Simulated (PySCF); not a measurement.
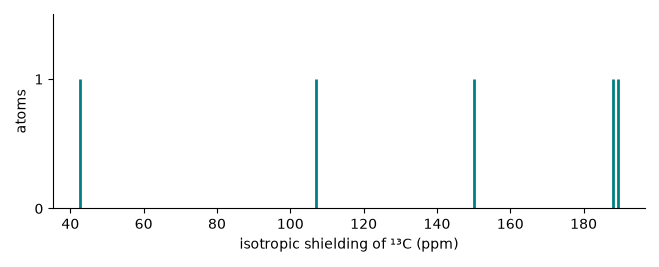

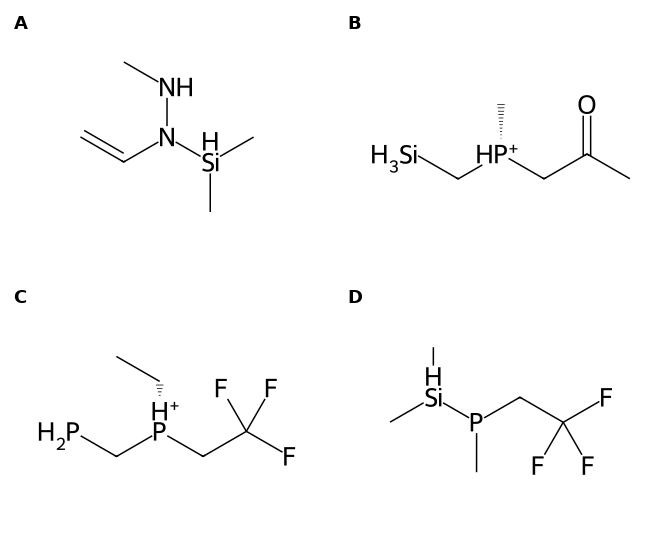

The sticks are computed shieldings of one of the molecules, for one fixed geometry (GFN2-xTB) with near-equal lines merged to their mean. Low shielding means a high chemical shift. Method: GIAO PBE0/pcSseg-1 NMR shielding, non-relativistic, gas phase (PySCF 2.14.0).

**Match the spectrum to a structure.**

A, `C=CN(NC)[SiH](C)C`. Its 5 C atoms give lines at 42.7, 107.0, 150.1, 188.1, 189.3 ppm.

The geometry is semi-empirical. Around P, Si such bond lengths and angles can be off by a tenth of an ångström or more and by several degrees, and values that hang on the shape move with them.

Run times: 4 timed runs behind this (PBE0/pcSseg-1 NMR shielding; inputs of 22 atoms) needed 1.9 to 3 min of wall time each, on one thread (processor not recorded).
